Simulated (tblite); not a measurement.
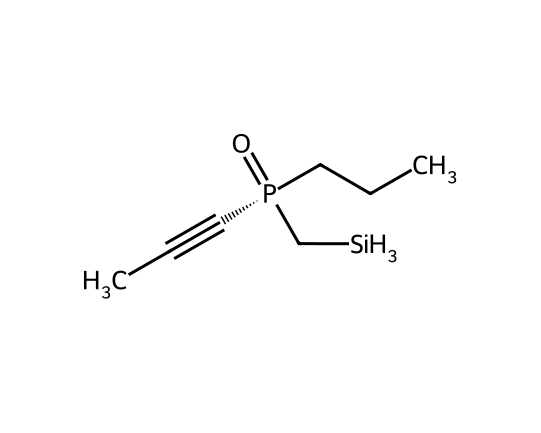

(Drawn from a calculation with tblite.)

Skeletal drawing of a molecule.

Write the SMILES.

Answer. CC#C[P@@](=O)(C[SiH3])CCC

What is the molecular formula?

Answer. C7H15OPSi.

An optimisation with GFN2-xTB gave a structure of which point group?

Answer. C1.

Run time: the GFN2-xTB harmonic vibrations run behind this (25 atoms in its input) took 4.9 s (wall time) on one thread of Intel Xeon Platinum 8259CL, with a peak memory of 0.19 GiB. The host was shared with other jobs.
